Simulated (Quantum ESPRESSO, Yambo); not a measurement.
# Te2Mo (2H monolayer): G0W0 with Yambo, start to end, part 3 of 3

How does a plane-wave GW calculation on Te2Mo (2H monolayer) run from the first input to the gap?

Quantum ESPRESSO 7.5 and Yambo 5.3.0; PBE and many-body steps on it, plane waves. Known limits of the many-body steps: not at the basis limit; no spin-orbit coupling.

So far. Step 3 (Bands along the symmetry lines): The gap is 1.070 eV, as in the run before at this level. Step 4 (Empty states on the mesh, 6×6×1 mesh, 279 bands): On this mesh the gap is 1.070 eV.

## (6) Screening and self-energy, 6×6×1 mesh, 279 bands, screening to 136.1 eV

G0W0 replaces the xc potential by the self-energy, built once from these orbitals. Only a window of levels is corrected, while the sums run over the empty bands that the input names.

This step: G0W0 on PBE, plane waves, norm-conserving pseudopotentials.

File gw3.in:

```
HF_and_locXC
gw0
dyson
ppa
em1d
rim_cut
rim_w
RandQpts= 3000000
RandGvec= 100 RL
CUTGeo= "slab z"
RandGvecW= 9 RL
EXXRLvcs= 88 Ry
VXCRLvcs= 352 Ry
Chimod= "HARTREE"
% BndsRnXp
 1 | 279 |
%
NGsBlkXp= 10 Ry
% LongDrXp
 1 | 1 | 0 |
%
% GbndRnge
 1 | 279 |
%
DysSolver= "n"
ExtendOut
PPAPntXp= 27.21138 eV
% QPkrange
 7 | 7 | 30 | 33 |
 1 | 1 | 30 | 33 |
%
```

Command:

```bash
> OMP_NUM_THREADS=1 mpirun -n 4 yambo -F gw3.in -J gw3 -C gw3 > gw3.log
```

What it wrote:

```text
 Yambo, version 5.3.0

 [02] CORE Variables Setup
 =========================

  [... cell, symmetries and grids as in the set-up ...]

  [02.05] Energies & Occupations
  ==============================

  [X] === General ===
  [X] Electronic Temperature                        :  0.000000  0.000000 [eV K]
  [X] Bosonic    Temperature                        :  0.000000  0.000000 [eV K]
  [X] Finite Temperature mode                       : no
  [X] El. density                                   :  0.33221E+24 [cm-3]
  [X] Fermi Level                                   :  2.609118 [eV]

  [X] === Gaps and Widths ===
  [X] Conduction Band Min                           :  1.069542 [eV]
  [X] Valence Band Max                              :  0.000000 [eV]
  [X] Filled Bands                                  :  31
  [X] Empty Bands                                   :   32  279
  [X] Direct Gap                                    :  1.069542 [eV]
  [X] Direct Gap localized at k                     :   7
  [X] Indirect Gap                                  :  1.069542 [eV]
  [X] Indirect Gap between kpts                     :   7   7
  [X] Last valence band width                       :  0.685569 [eV]
  [X] 1st conduction band width                     :  1.949223 [eV]

 [03] Transferred momenta grid and indexing
 ==========================================

 IBZ Q-points                                      :   7
 BZ  Q-points                                      :   36

 K/Q-points units:
 rlu = crystal or reduced units; cc = cartesian coordinates; iku = interal k-units

 Q [1]          [rlu]:  0.000000  0.000000  0.000000
 Q [2]          [rlu]:  0.27625E-18  0.16667       0.0000
 Q [3]          [rlu]:  0.55249E-18  0.33333       0.0000
 Q [4]          [rlu]: -0.82874E-18 -0.50000       0.0000
 Q [5]          [rlu]:  0.166667  0.166667  0.000000
 Q [6]          [rlu]:  0.166667  0.333333  0.000000
 Q [7]          [rlu]:  0.333333  0.333333  0.000000

 [04] Coloumb potential Random Integration (RIM)
 ===============================================

 Performing RIM of v_slab

  [04.01] RIM initialization
  ==========================

  * Diagonal components only detected *

  8 x (sBL volume)        :  0.043767 [a.u.]
  sBZ random points       :  3000000
  Points outside the sBZ  :  24001124
  RL volume               :  0.196952 [a.u.]
  Integrated volume       :  0.196943 [a.u.]

  [04.02] RIM integrals
  =====================

  Gamma point sphere radius             :  0.042199 [a.u.]
  Points outside the sphere             :  2398760
  [Int_sBZ(q=0) 1/q^2]*(Vol_sBZ)^(-1/3) =:  7.597352
                                 should be <:  7.795600

  Summary of Coulomb integrals for non-metallic bands |Q|[au] RIM/Bare

  Q [1] 0.100000E-4 0.974569 * Q [2] 0.179721 1.054565
  Q [5] 0.311285 1.038721 * Q [3] 0.359441 1.031570
  Q [6] 0.475496 1.019762 * Q [4] 0.539162 1.015358
  Q [7] 0.622570 1.011774
  Non-periodic chartesian directions : none
  Optical renormalization            :  32.12534 [au]
  Polarizability dimension           : length

 [05] Coloumb potential CutOffslab
 =================================

 Cut directionsZ
 Slab Cutoff:Z
 Symmetry test passed : yes

 [06] Dipoles
 ============

  [06.01] Setup: observables and procedures
  =========================================

  [WARNING] [x,Vnl] slows the Dipoles computation. To neglect it rename the ns.kb_pp file

 [07] Dynamic Dielectric Matrix (PPA)
 ====================================

 [WR./gw3//ndb.pp]---------------------------------------------------------------
  Brillouin Zone Q/K grids (IBZ/BZ)                :    7   36    7   36
  RL vectors                                       :  21041 [WF]
  Coulomb cutoff potential                         : slab z
  Electronic Temperature                           :  0.000000 [K]
  Bosonic    Temperature                           :  0.000000 [K]
  PPA    diel. fun.  energies                      : Perdew, Burke & Ernzerhof(X)+Perdew, Burke & Ernzerhof(C)
  wavefunctions                                    : Perdew, Burke & Ernzerhof(X)+Perdew, Burke & Ernzerhof(C)
  Global Gauge                                     : length
  X matrix size                                    :   699
  X band range                                     :    1  279
  X e/h energy range                               : -1.000000 -1.000000 [eV]
  X Time ordering                                  : R
  X Hxc Kernel                                     : HARTREE
  X Drude frequency                                :  0.000000  0.000000
  X poles                                          :  100.0000 [o/o]
  RL vectors in the sum                            :  21041
  [r,Vnl] included                                 : yes
  Field direction                                  :  0.707107E-5  0.707107E-5   0.00000
  BZ energy Double Grid                            : no
  BZ energy DbGd points                            : 0
  BZ Q point size factor                           : -1.000000
  X Optical Averaged directions                    : none

 [08] Local Exchange-Correlation + Non-Local Fock
 ================================================

 [VXC] Plane waves :  140345
 [EXS] Plane waves :  17489

 QP @ state[ 1 ] K range:  1  1
 QP @ state[ 1 ] b range:   30   33
 QP @ state[ 2 ] K range:   7   7
 QP @ state[ 2 ] b range:   30   33

 [xc] Functional : Perdew, Burke & Ernzerhof(X)+Perdew, Burke & Ernzerhof(C)
 [xc] LIBXC used to calculate xc functional
  PP Number of Atomic Species                      :  2
  NLCC RL compoments                               :  140345
  PP Number of Atomic Species                      :  2
  NLCC RL compoments                               :  140345

 [xc] E_xc :  -48.77650 [Ha]
      E_xc :  -97.55301 [Ry]

  Local XC kind (lXC) : Perdew, Burke & Ernzerhof(X)+Perdew, Burke & Ernzerhof(C)
  Non-Local XC kind (nlXC) : Hartree-Fock

  Corrections @ K [1] :  [eV]
 <30|nlXC|30> = -17.49130 -0.38812E-17 <30|lXC|30> = -16.55110  0.94408E-16
 <31|nlXC|31> = -15.90877 -0.12760E-17 <31|lXC|31> = -15.08019 -0.18882E-15
 <32|nlXC|32> = -10.92092 -0.26476E-17 <32|lXC|32> = -14.99641 -0.37763E-15
 <33|nlXC|33> = -10.92091 -0.85328E-18 <33|lXC|33> = -14.99641  0.47204E-16

  Corrections @ K [7] :  [eV]
 <30|nlXC|30> = -16.77326  0.13676E-16 <30|lXC|30> = -14.57351  0.94408E-16
 <31|nlXC|31> = -16.11370 -0.18860E-16 <31|lXC|31> = -15.90213 -0.14751E-17
 <32|nlXC|32> = -12.90984  0.10701E-17 <32|lXC|32> = -16.95358  0.000000
 <33|nlXC|33> = -10.88177  0.10160E-17 <33|lXC|33> = -15.05143 -0.23602E-16

  [08.01] Hartree-Fock occupations report
  =======================================

  [Hartree-Fock] === General ===
  [Hartree-Fock] Electronic Temperature             :  0.000000  0.000000 [eV K]
  [Hartree-Fock] Bosonic    Temperature             :  0.000000  0.000000 [eV K]
  [Hartree-Fock] Finite Temperature mode            : no
  [Hartree-Fock] El. density                        :  0.33221E+24 [cm-3]
  [Hartree-Fock] Fermi Level                        :  2.609118 [eV]

  [Hartree-Fock] === Gaps and Widths ===
  [Hartree-Fock] Conduction Band Min                :  1.302240 [eV]
  [Hartree-Fock] Valence Band Max                   : -0.211562 [eV]
  [Hartree-Fock] Filled Bands                       :  31
  [Hartree-Fock] Empty Bands                        :   32  279
  [Hartree-Fock] Direct Gap                         :  1.708775 [eV]
  [Hartree-Fock] Direct Gap localized at k          :   4
  [Hartree-Fock] Indirect Gap                       :  1.513802 [eV]
  [Hartree-Fock] Indirect Gap between kpts          :   7   5
  [Hartree-Fock] Last valence band width            :  1.064640 [eV]
  [Hartree-Fock] 1st conduction band width          :  5.792015 [eV]

 [09] Dyson equation: Newton solver
 ==================================

  [09.01] RIM-W interpolation
  ===========================

  [WARNING] RIM-W works only for 2D semiconductors with slab cutoff
  Found compatible q grid: 2D
  q_min[ 1 ]:  0.16667      0.15094E-11   0.0000     [rlu]
   0.166667  0.083333  0.000000 [iku]
  q_min[ 2 ]:  0.27625E-18  0.16667       0.0000     [rlu]
  -0.16216E-10  0.16667       0.0000     [iku]
  G-vectors :   9
  G-vectors loaded:   63
  Number of interpolated frequencies:  2

  Evaluating coefficients q = 0
  Evaluating coefficients q = 0

  [09.02] RIM-W integrals
  =======================

  8 x (sBL volume)        :  0.043767 [a.u.]
  sBZ random points       :  3000000
  Points outside the sBZ  :  24001124
  RL volume               :  0.196952 [a.u.]
  Integrated volume       :  0.196943 [a.u.]

  [09.03] RIM integrals
  =====================

  Comparison between head Wc = W - v averages: < Wc > [au] RIM-W/RIM

   < -Wc [Q = 1] > 0.426366E-1 0.832228E-4 * < -Wc [Q = 2] > 0.005465 0.005282
   < -Wc [Q = 3] > 0.977206E-3 0.958773E-3 * < -Wc [Q = 4] > 0.334128E-3 0.330771E-3
   < -Wc [Q = 5] > 0.001417 0.001384 * < -Wc [Q = 6] > 0.470158E-3 0.464993E-3
   < -Wc [Q = 7] > 0.226551E-3 0.225014E-3

  Comparison between head Wc = W - v averages: < Wc > [au] RIM-W/RIM

   < -Wc [G = 1,G`=0] > 0.426366E-1 0.832228E-4 * < -Wc [G = 2,G`=0] >-0.002483 0.000000
   < -Wc [G = 3,G`=0] >-0.002483 0.000000 * < -Wc [G = 4,G`=0] >-0.369688E-4  0.00000
   < -Wc [G = 5,G`=0] >-0.369688E-4  0.00000 * < -Wc [G = 6,G`=0] > 0.180246E-3  0.00000
   < -Wc [G = 7,G`=0] > 0.180246E-3  0.00000 * < -Wc [G = 8,G`=0] >-0.187519E-4  0.00000
   < -Wc [G = 9,G`=0] >-0.187519E-4  0.00000

 [10] G0W0 (W PPA)
 =================

 [  GW  ] Bands range     :    1  279
 [GW/PPA] G damping       :  0.100000 [eV]

 QP @ state[ 1 ] K range:  1  1
 QP @ state[ 1 ] b range:   30   33
 QP @ state[ 2 ] K range:   7   7
 QP @ state[ 2 ] b range:   30   33

  Sc/G bands                                       :    1  279
  Sc/G damping                                     :  0.100000 ev
  Sc bands terminator                              : no
  Sx RL components                                 :  17489

  QP @ state[ 1 ] K range                          :  1  1
  QP @ state[ 1 ] b range                          :   30   33
  QP @ state[ 2 ] K range                          :   7   7
  QP @ state[ 2 ] b range                          :   30   33
  GF energies kind                                 : Perdew, Burke & Ernzerhof(X)+Perdew, Burke & Ernzerhof(C)
  GF WF`s kind                                     : Perdew, Burke & Ernzerhof(X)+Perdew, Burke & Ernzerhof(C)
  Xs energies kind                                 : Perdew, Burke & Ernzerhof(X)+Perdew, Burke & Ernzerhof(C)
  Xs WF`s kind                                     : Perdew, Burke & Ernzerhof(X)+Perdew, Burke & Ernzerhof(C)

 [14] Game Over & Game summary
```

Numbers from this step:

```yaml
g0w0_gap_on_the_points_computed: 1.701 eV
starting_gap_on_the_mesh: 1.070 eV
k_of_the_valence_top: 0.3333, 0.3333, 0
k_of_the_conduction_bottom: 0.3333, 0.3333, 0
least_direct_g0w0_gap_on_the_computed_points: 1.701 eV
z_at_the_valence_top: 0.7193
z_at_the_conduction_bottom: 0.7126
```

The gap on the mesh goes from 1.07 eV to 1.70 eV, a correction of +0.63 eV.

Limits: finite bands, cutoff and mesh; no spin-orbit coupling. v1 is the top filled band, c1 the lowest empty one. The levels before and after the correction (eV, zero at the valence-band top of each column):

|  | conduction bottom | valence top |
| --- | --- | --- |
| Kohn-Sham | 1.07 | 0.00 |
| G0W0 | 1.70 | 0.00 |

|  | level | energy (eV) |
| --- | --- | --- |
| Kohn-Sham | (0.333 0.333 0) v2 | -1.726 |
| Kohn-Sham | (0.333 0.333 0) v1 | 0.000 |
| Kohn-Sham | (0.333 0.333 0) c1 | 1.070 |
| Kohn-Sham | (0.333 0.333 0) c2 | 1.873 |
| G0W0 | (0.333 0.333 0) v2 | -2.094 |
| G0W0 | (0.333 0.333 0) v1 | 0.000 |
| G0W0 | (0.333 0.333 0) c1 | 1.701 |
| G0W0 | (0.333 0.333 0) c2 | 2.440 |

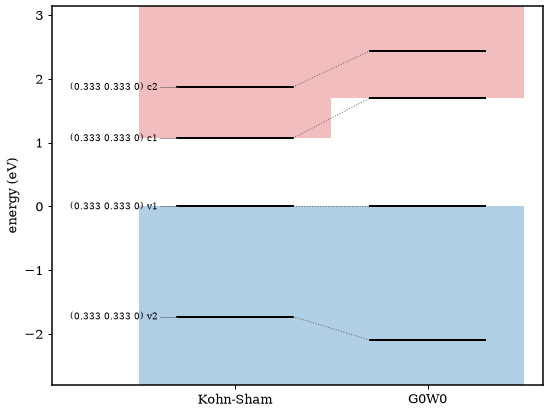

Levels before and after the correction. Shaded: valence and conduction bands.

## (7) Where the time went

Times are wall times on the hardware named with each run, good to a factor of about two.

| step | time | memory (GiB) |
| --- | --- | --- |
| ground state | 98 s | 0.88 |
| bands along the symmetry lines | 22 s | 0.62 |
| empty states on the mesh | 3.1 min | 1.9 |

## (8) What came out

| Property | Result |
| --- | --- |
| PBE gap | 1.07 eV, direct |
| G0W0 gap on the mesh | 1.70 eV |
| GW settings | 6×6×1 mesh, 279 bands, screening to 136.1 eV, Godby-Needs plasmon pole |
| known limits | not at the basis limit; no spin-orbit coupling |

G0W0 moves the gap on the mesh from 1.07 eV to 1.70 eV (+0.63 eV), with Z of 0.72 and 0.71 at the edges. Only 2 of the mesh's irreducible points were corrected, so a valley elsewhere could overtake. The dearest step here is «screening and self-energy». Against experiment, by G0W0@PBE: the direct gap of 1.70 eV lies +0.35 eV from the measured 1.352 ± 0.003 eV (electronic, 4 K, encapsulated, 2019); the direct gap of 1.70 eV lies +0.53 eV from the measured 1.175 eV (exciton, 4 K, encapsulated, 2019); the gap of 1.70 eV lies −0.20 eV from the measured 1.9 eV (electronic, 9 K, on HOPG, 2023); the direct gap of 1.70 eV lies +0.60 eV from the measured 1.1 eV (exciton, 300 K, on SiO2/Si, 2016). An exciton line or allowed optical edge lies below the quasiparticle gap by the binding energy; a forbidden edge can push the onset above it. The computed sheet is free-standing; a substrate or cover screens it further and lowers both gap and binding, while the exciton line moves little. The calculation has static nuclei and no excitons; a measured gap holds zero-point and thermal motion, which mostly lowers it. With atoms this heavy the missing spin-orbit coupling can matter too. Bands and cutoff are finite, so the gap is not at the basis limit. The miss can reach some tenths of an eV and take either sign; the mesh is an error of its own. In the G0W0 run levels were corrected at 2 k points alone, so a gap called «on the mesh» is the least over those, and an edge elsewhere would be missed.

[Paths, hosts, dates, memory and timing lines, banners, echoed tables and standing remarks are left out of the program output.]

[Logs are printed without paths, hosts, clocks, repeated set-up lines and the standing remarks that a program may print on its own settings, such as how far it seeks lower states.]

[Runs of the session that timed out or met a known fault of the program may be left out.]

[Hosts, paths, dates, database ids (printed as entryN), source tags and the programs' standing remarks are cut or masked in the printed files.]
